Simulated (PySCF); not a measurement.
## What a change does: excited-state calculation on BH₃

System: BH₃ (boron trihydride), SMILES B.
Method of run A: TDDFT HF/def2-SVPD, vertical, gas phase, core orbitals frozen in the response (PySCF 2.14.0).

The geometry comes from this level: PBE0-D3(BJ)/def2-SVP. Text and figures count atoms from 1; the logs count them from 0 in places.

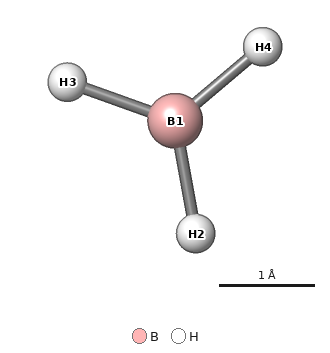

Fig. 1: The input geometry (ball-and-stick view, seen on its broad side; atoms are numbered from 1 in the order of the input). Bond lengths as drawn: B–H 1.21 Å.

## The input, run A
```
{"job": {"kind": "uv", "xc": "HF", "basis": "def2-SVPD", "ip": true}, "charge": 0, "multiplicity": 1}
B      0.025729    -0.020693    -0.018882
H     -0.142333     1.174079    -0.023087
H     -0.924771    -0.763480    -0.034287
H      1.145145    -0.470796     0.000075
```

The first line tells a small driver script what to run in PySCF; the rest is the geometry in Å.

Launched with:
```bash
OMP_NUM_THREADS=1 python <driver script> task.json out
```

Hardware: 1 CPU thread, shared host.

## Output (run A)
```
final grid: 27328 points
cycle   1  E = -26.3534173698  dE = -2.914e-01  |g| = 1.905e-01  |ddm| = 1.428e+00
cycle   2  E = -26.3697714206  dE = -1.635e-02  |g| = 4.407e-02  |ddm| = 2.797e-01
cycle   3  E = -26.3707410062  dE = -9.696e-04  |g| = 8.828e-03  |ddm| = 1.763e-01
cycle   4  E = -26.3707877253  dE = -4.672e-05  |g| = 7.436e-04  |ddm| = 3.495e-02
cycle   5  E = -26.3707881048  dE = -3.795e-07  |g| = 1.026e-04  |ddm| = 2.251e-03
cycle   6  E = -26.3707881133  dE = -8.526e-09  |g| = 1.269e-05  |ddm| = 3.196e-04
cycle   7  E = -26.3707881135  dE = -1.402e-10  |g| = 9.756e-07  |ddm| = 7.311e-05
converged SCF energy = -26.3707881135

Static polarisability (au): isotropic 16.841, principal 13.935 18.292 18.296

Singlet excitations
state   eV       nm        f      main configurations
  1   6.5368    189.7   0.00000   H->L 0.96
  2   6.5450    189.4   0.00000   H-1->L 0.96
  3  10.6027    116.9   0.18562   H->L+1 0.90
  4  10.6110    116.8   0.18608   H-1->L+1 0.90
  5  12.0403    103.0   0.00000   H->L+3 0.45, H-1->L+2 0.44
  6  12.8776     96.3   0.03816   H->L+4 0.64
  7  12.8856     96.2   0.03908   H-1->L+4 0.64
  8  12.9436     95.8   0.00121   H->L+2 0.48, H-1->L+3 0.45
  9  13.0889     94.7   0.69088   H-1->L+2 0.30, H->L+3 0.30, H-1->L+3 0.12
 10  13.0895     94.7   0.69196   H-1->L+3 0.32, H->L+2 0.28, H-1->L+2 0.12

Triplet excitations (Tamm-Dancoff, eV): 5.4753 5.4829 9.6472 9.8308
Vertical ionisation energy (delta-SCF) = 12.3939 eV
```

The input of run B differs as follows (lines with − go, lines with + come):
```diff
-"xc": "HF"
+"xc": "LDA"
```

What does this change do to the results?

The total energies belong to different methods, so their difference says nothing on which is more stable or more accurate. The HOMO goes from −13.50 to −8.44 eV. The LUMO goes from 1.83 to −3.39 eV. The lowest excitation goes from 6.54 to 5.32 eV. The strongest computed line goes from 13.09 to 11.49 eV (the strongest in each run, whichever transition that is). The method changes from HF to LDA. Exact exchange removes part of the self-interaction error of semilocal functionals, which pushes filled and empty levels apart. The SCF takes 10 iterations against 7.

## Output (run B)
```
coarse grid: 2952 points
cycle   1  E = -26.2256659342  dE = -2.259e-01  |g| = 1.270e-01  |ddm| = 1.717e+00
cycle   2  E = -26.2290246665  dE = -3.359e-03  |g| = 9.675e-02  |ddm| = 3.149e-01
cycle   3  E = -26.2328257882  dE = -3.801e-03  |g| = 1.675e-02  |ddm| = 1.775e-01
cycle   4  E = -26.2329229657  dE = -9.718e-05  |g| = 4.181e-04  |ddm| = 3.041e-02
cycle   5  E = -26.2329230333  dE = -6.759e-08  |g| = 8.639e-06  |ddm| = 7.398e-04
final grid: 27328 points
cycle   6  E = -26.2428302889  dE = -6.365e-06  |g| = 8.784e-04  |ddm| = 1.422e-02
cycle   7  E = -26.2428304433  dE = -1.544e-07  |g| = 5.922e-04  |ddm| = 2.614e-03
cycle   8  E = -26.2428305628  dE = -1.195e-07  |g| = 1.113e-04  |ddm| = 1.183e-03
cycle   9  E = -26.2428305680  dE = -5.203e-09  |g| = 4.283e-06  |ddm| = 1.894e-04
cycle  10  E = -26.2428305680  dE = -7.063e-12  |g| = 1.518e-06  |ddm| = 1.134e-05
converged SCF energy = -26.2428305680

Static polarisability (au): isotropic 18.993, principal 15.625 20.675 20.679

Singlet excitations
state   eV       nm        f      main configurations
  1   5.3245    232.9   0.00000   H->L 1.00
  2   5.3314    232.6   0.00000   H-1->L 1.00
  3   8.9346    138.8   0.12372   H->L+1 1.00
  4   8.9415    138.7   0.12381   H-1->L+1 1.00
  5  10.2383    121.1   0.08225   H-2->L 0.87
  6  10.7256    115.6   0.00001   H->L+3 0.51, H-1->L+2 0.49
  7  10.8684    114.1   0.00007   H->L+2 0.49, H-1->L+3 0.45
  8  11.0710    112.0   0.09244   H->L+4 0.44, H-1->L+3 0.15, H-1->L+2 0.14
  9  11.0765    111.9   0.09580   H-1->L+4 0.44, H-1->L+3 0.14, H-1->L+2 0.14
 10  11.4948    107.9   0.28980   H->L+4 0.29, H->L+5 0.17, H-1->L+6 0.14

Triplet excitations (Tamm-Dancoff, eV): 4.6531 4.6599 8.1996 8.7505
Vertical ionisation energy (delta-SCF) = 12.9365 eV
Vertical electron affinity (delta-SCF) = -0.0772 eV
```

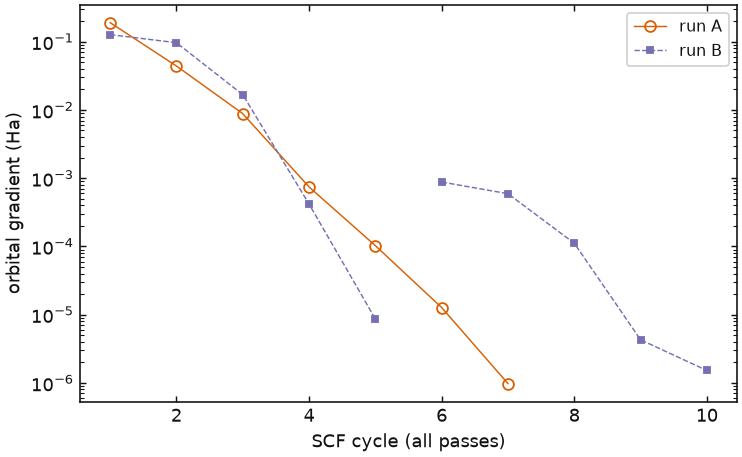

Fig. 2: Convergence of the two runs: orbital gradient against the SCF cycle. A break in a curve parts two SCF passes (coarse and final grid). Run A takes 7 cycles in all, and run B takes 10.

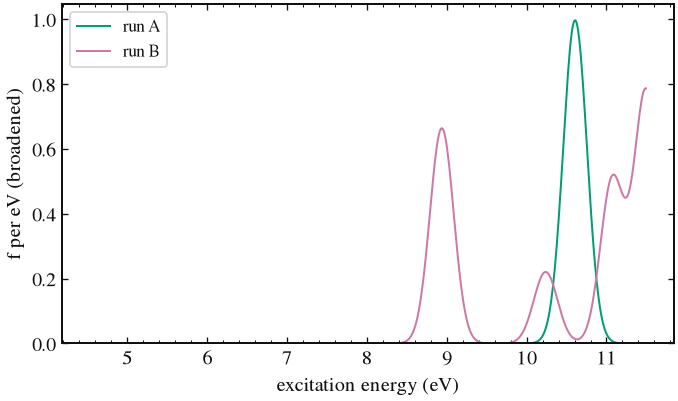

Fig. 3: Absorption of the two runs from their computed states, each broadened by a Gaussian of 0.35 eV full width; the range ends where the shorter list of states ends.

## The two runs side by side

| quantity | run A | run B |
| --- | --- | --- |
| outcome | converged | converged |
| total energy (hartree) | −26.370788 | −26.242831 |
| HOMO (eV) | −13.50 | −8.44 |
| LUMO (eV) | 1.83 | −3.39 |
| dipole moment (D) | 0.00 | 0.00 |
| lowest excitation (eV) | 6.54 | 5.32 |
| SCF iterations | 7 | 10 |
| strongest computed line (eV) | 13.09 | 11.49 |
| basis functions | 44 | 44 |

Wall time of the runs with 4 atoms in the input: TDDFT HF/def2-SVPD, 0.23 s; TDDFT LDA/def2-SVPD, 1.1 s. They ran on one thread of Intel Xeon Platinum 8488C. This isn't a like-for-like benchmark. The machines were shared, so the times are rough.
